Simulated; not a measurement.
# Run report: H2, geometry relaxation

H2, SMILES [H][H], computed with HF/def2-SVP, RHF.

The geometry comes from this level: PBE0-D4/def2-TZVP. Figures and captions count atoms from 1; the log counts them from 0 in places.

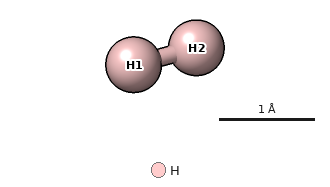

The structure as given in the input (ball-and-stick view, seen at a tilt; atoms are numbered from 1 in the order of the input).

**Input file**
```yaml
crystal:
  periodic: [false, false, false]
  atoms:
    - {symbol: H, position_ang: [0.319300, -0.099200, 0.165500]}
    - {symbol: H, position_ang: [-0.319300, 0.099200, -0.165500]}
basis:
  gaussian:
    orbitals: def2-SVP
magnetization:
  spin_polarized: false
  initial_magnetization: 0
hamiltonian:
  xc: hf
relax:
  f_tol: 0.002
```

Run on 1 thread of Intel Xeon (Sapphire Rapids), 16 GiB of memory available, shared host.

Launched with:
```bash
dft run run.yaml --threads 1 --pin off --max-ram 3480MiB --events-out events.jsonl --progress --plain --runs-dir runs
```

**The program's output**
```
The last accepted step is kept in runs//last_step.txt (removed where the run ends without a failure and the disk answers)
Functional definition: HF
  name "HF"
  exchange = exact_x
  correlation = 0
104 factors; integrals over basis functions are off by at most 2.6e-4 eV
mean field evaluation 1: about -30.6488 eV, gradient 3.7e0 eV
mean field evaluation 2: about -30.6482 eV, gradient 3.7e0 eV
mean field evaluation 4: about -30.7197 eV, gradient 2.9e-2 eV
mean field evaluation 8: about -30.7197 eV, gradient 3.6e-7 eV
mean field -30.71970076 eV, -1.1289281805 hartree, gradient 3.6e-7 eV, S^2 0.000000; 0 other end points of the search recorded, 0 dependent functions left out
the calculation of the forces begins
reference -30.71970076 eV, -1.1289281805 hartree; 1, 1 occupied and 9, 9 virtual orbitals, 104 factors
relax step   1: F+E_penalty+E_count = -30.71970076 eV  Δ(F+E_penalty+E_count) = +0.000e0 eV  max|allowed force component| = 2.627e-2 eV/Å  Δτ_max = 0.0000 Å  (16 SCF iters, accepted)
these checks for a lower state are left out or cut short: starts, cluster_reference, orbital_swaps, neighbouring_geometries, increment
104 factors; integrals over basis functions are off by at most 2.6e-4 eV
mean field -30.71971275 eV, -1.1289286210 hartree, gradient 6.4e-6 eV, S^2 0.000000; 0 other end points of the search recorded, 0 dependent functions left out
the calculation of the forces begins
reference -30.71971275 eV, -1.1289286210 hartree; 1, 1 occupied and 9, 9 virtual orbitals, 104 factors
relax step   2: F+E_penalty+E_count = -30.71971275 eV  Δ(F+E_penalty+E_count) = -1.199e-5 eV  max|allowed force component| = 1.438e-3 eV/Å  Δτ_max = 0.0004 Å  (8 SCF iters, accepted)
104 factors; integrals over basis functions are off by at most 2.6e-4 eV
mean field evaluation 16: about -30.7197 eV, gradient 6.4e-6 eV
mean field -30.71971275 eV, -1.1289286210 hartree, gradient 6.4e-6 eV, S^2 0.000000; 1 other end points of the search recorded, 0 dependent functions left out
the calculation of the forces begins
reference -30.71971275 eV, -1.1289286210 hartree; 1, 1 occupied and 9, 9 virtual orbitals, 104 factors
Total energy: -30.71971275 eV, -1.1289286210 hartree
Atom 0 at     0.319654    -0.099310     0.165684 Å, force    -0.001438     0.000447    -0.000746 eV/Å
Atom 1 at    -0.319654     0.099310    -0.165684 Å, force     0.001438    -0.000447     0.000746 eV/Å
Dipole moment:     0.000000    -0.000000     0.000000 e Å
```

**Trajectory as extended XYZ (Å, eV, eV/Å), 2 frames, from step=1 to step=2**
```
2
Properties=species:S:1:pos:R:3:forces:R:3 step=1 energy=-30.71970
H     0.3193   -0.0992    0.1655    0.0263  -0.0082   0.0136
H    -0.3193    0.0992   -0.1655   -0.0263   0.0082  -0.0136
2
Properties=species:S:1:pos:R:3:forces:R:3 step=2 energy=-30.71971
H     0.3197   -0.0993    0.1657   -0.0014   0.0004  -0.0007
H    -0.3197    0.0993   -0.1657    0.0014  -0.0004   0.0007
```

**Summary**

- outcome: converged
- total energy: −1.128929 hartree
- basis functions: 10
- largest force: 0.002 eV/Å
- SCF solution under orbital rotations: stable
- dipole moment: 0.00 D
- peak memory: 0.11 GiB

Cost: the run behind this (2 atoms in its input) took 0.08 s on one thread of Intel Xeon Platinum 8488C (Sapphire Rapids). The machine was shared with other jobs. The program was a development build.
